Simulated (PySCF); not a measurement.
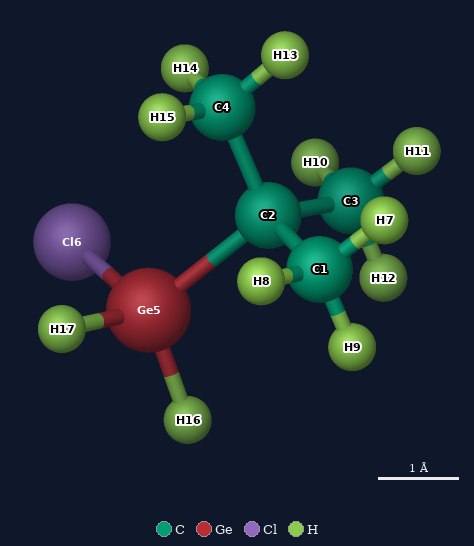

**Figure 1.** The input geometry (ball-and-stick view, seen at a tilt; atoms are numbered from 1 in the order of the input). Sticks mark near contacts. Bond lengths as drawn: Cl–Ge 2.11 Å, C–C 1.52 to 1.53 Å, C–Ge 2.03 Å, C–H 1.09 Å and Ge–H 1.52 Å.

## Excited-state calculation of C4H11ClGe

C4H11ClGe, SMILES C[C](C)(C)[GeH2][Cl], computed with TDA B97-2/def2-SVPD, vertical, gas phase, core orbitals frozen in the response (PySCF 2.14.0).

The geometry comes from this level: GFN2-xTB. It belongs to a series of runs on one base structure; here: B97-2/def2-SVPD; 1 states, TDA.

### The program's output
```
coarse grid: 61648 points
cycle   1  E = -2696.2526486875  dE = -3.202e-01  |g| = 5.131e-01  |ddm| = 8.698e+00
cycle   2  E = -2696.2226282458  dE =  3.002e-02  |g| = 6.451e-01  |ddm| = 2.402e+00
cycle   3  E = -2696.3138734115  dE = -9.125e-02  |g| = 5.383e-02  |ddm| = 1.301e+00
cycle   4  E = -2696.3144741331  dE = -6.007e-04  |g| = 2.402e-02  |ddm| = 1.526e-01
cycle   5  E = -2696.3146090222  dE = -1.349e-04  |g| = 6.176e-03  |ddm| = 5.998e-02
cycle   6  E = -2696.3146191253  dE = -1.010e-05  |g| = 1.273e-03  |ddm| = 2.414e-02
cycle   7  E = -2696.3146195174  dE = -3.921e-07  |g| = 3.221e-04  |ddm| = 4.052e-03
final grid: 128712 points
cycle   8  E = -2696.3146244511  dE = -3.242e-07  |g| = 4.087e-04  |ddm| = 2.318e-02
cycle   9  E = -2696.3146244362  dE =  1.483e-08  |g| = 4.759e-04  |ddm| = 2.267e-03
cycle  10  E = -2696.3146244913  dE = -5.505e-08  |g| = 5.577e-05  |ddm| = 9.683e-04
cycle  11  E = -2696.3146244920  dE = -7.276e-10  |g| = 1.707e-05  |ddm| = 1.931e-04
```

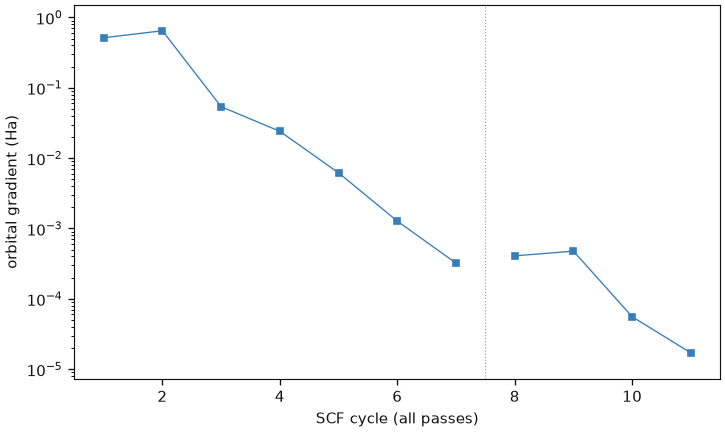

**Figure 2.** Convergence of the self-consistent field: orbital gradient against the SCF cycle. The dotted line marks the change from a coarse to the final integration grid. The first 7 cycles use a coarse grid, the final grid takes over at cycle 8, and the field converges after 11 cycles in all.

```
converged SCF energy = -2696.3146244920

Static polarisability (au): isotropic 93.354, principal 84.065 90.235 105.763

Singlet excitations
state   eV       nm        f      main configurations
  1   6.6504    186.4   0.03764   H->L 0.95

Triplet excitations (Tamm-Dancoff, eV): 6.2724 6.8346 6.9133 7.0875 7.5867
```

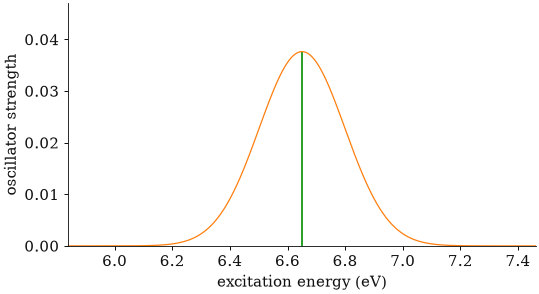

**Figure 3.** Computed excitations as sticks (degenerate states added up, dark ones marked on the axis), with a Gaussian envelope of 0.35 eV full width at half maximum, scaled to the tallest. Of the 1 states the lowest lies at 6.65 eV (f = 0.038); the strongest line is at 6.65 eV, or 186 nm (f = 0.038).

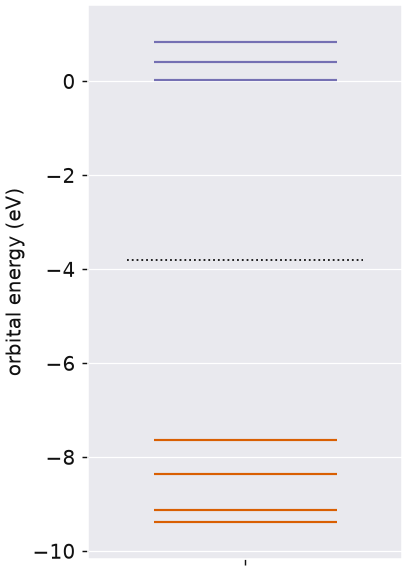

**Figure 4.** Orbital energies near the frontier; the dotted line parts filled from empty levels, and levels within 0.02 eV of each other stand side by side. Highest filled −7.63 eV, lowest empty 0.03 eV, 7.66 eV apart.

This output came from the following input.

### The input
```
{"job": {"kind": "uv", "xc": "B97-2", "basis": "def2-SVPD", "nstates": 1, "ntriplets": 5, "tda": true}, "charge": 0, "multiplicity": 1}
C     -0.761439    -0.895170    -1.110590
C     -0.166303    -0.062295     0.019862
C     -0.096252    -0.892785     1.295743
C     -1.015354     1.181954     0.251090
Ge     1.709000     0.498845    -0.513959
Cl     2.621154     1.663988     0.989278
H     -1.772062    -1.211815    -0.853927
H     -0.806900    -0.317430    -2.032620
H     -0.159102    -1.783883    -1.293499
H      0.331291    -0.309216     2.110257
H     -1.091780    -1.219376     1.595395
H      0.523129    -1.776882     1.144174
H     -2.032238     0.905840     0.529368
H     -0.595107     1.788846     1.052116
H     -1.059192     1.789619    -0.652825
H      2.630869    -0.687046    -0.757070
H      1.733287     1.338836    -1.782704
```

The first line tells a small driver script what to run in PySCF; the rest is the geometry in Å.

Command:
```bash
OMP_NUM_THREADS=1 python <driver script> task.json out
```

### Results in brief

```csv
quantity,value
outcome,converged
total energy,−2696.314624 hartree
HOMO,−7.63 eV
LUMO,0.03 eV
dipole moment,2.37 D
mean polarisability,93.35 a.u.
lowest singlet excitation,6.65 eV
hardware,"1 CPU thread, shared host"
wall time,88 s
peak memory,0.99 GiB
```

### Notes

Settings noted for this run: B97-2/def2-SVPD; 1 states, TDA. Spin–orbit coupling is left out, which matters for the heavy atoms.
